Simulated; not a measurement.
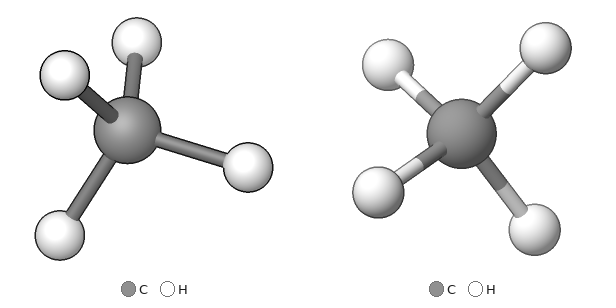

Both panels show the same species.

Computed geometry: PBE0-D4/def2-TZVP optimisation.

What does the picture show?

It has 5 atoms: 1 carbon and 4 hydrogen (CH4). This geometry has Td symmetry. Coordination: 1 C tetrahedral.

More results for the same structure follow; atom numbers are the same in all pictures, views and colours differ.

## Geometry

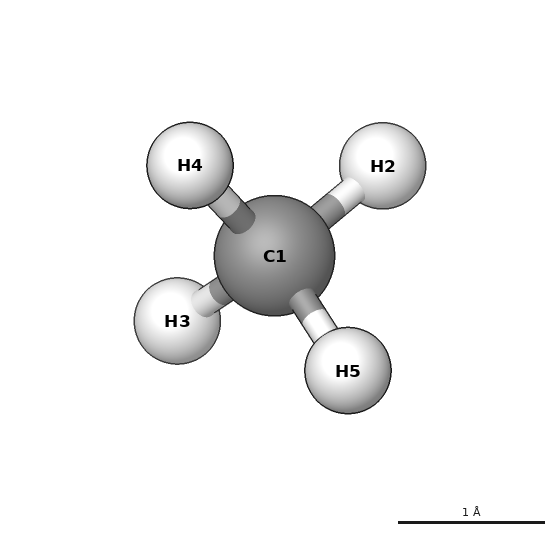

Numbered structure.

Give these bond angles: H2–C1–H3.

```csv
angle,degrees
H2–C1–H3,109.5
```

## Thermal motion

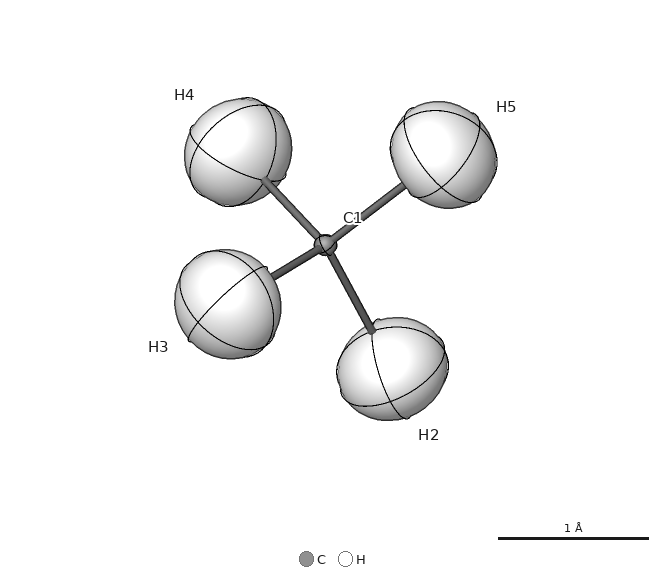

Displacement ellipsoids at the 50 % level, enlarged 3 times, from the internal vibrations of the free molecule (harmonic, no overall translation or rotation; no half-axis is drawn under 0.075 Å). Vibrations computed with RKS PBE0-D4/def2-TZVP. Temperature: 100 K.

Give the displacement parameters, one line for each set of equivalent atoms.

```csv
atom,U_eq (Å²),rms amplitudes (Å)
C1,0.00021,"0.014, 0.014, 0.014"
"H2, H3, H4, H5",0.0061,"0.071, 0.081, 0.081"
```

## Vibrations

Harmonic vibrations computed with RKS PBE0-D4/def2-TZVP at a stationary point of the same level.

How many vibrational modes are there, and where do they lie?

Answer. 9 modes: 1326, 1326, 1326, 1551, 1551, 3047, 3168, 3168, 3168 cm⁻¹.

## Charges

The questions are on Mulliken charges. Properties computed with RKS PBE0-D4/def2-TZVP.

List the Mulliken charges.

```csv
atom,value (e)
C1,−0.53
H2,0.13
H3,0.13
H4,0.13
H5,0.13
```

Mulliken values depend strongly on the basis set and can even reverse the polarity of a bond.

Wall times with 5 atoms in the input: PBE0-D4/def2-TZVP relaxation, 3.8 s; PBE0-D4/def2-TZVP vibrational analysis, 8.5 s. They ran on 4 threads of Intel Xeon at 2.5 GHz. Launch command: `dft run in.yaml --threads 4 --pin off --events-out ev --progress --plain --max-ram 9574MiB`. This isn't a like-for-like benchmark. The hosts were shared, so the times are rough. The program was a development build.
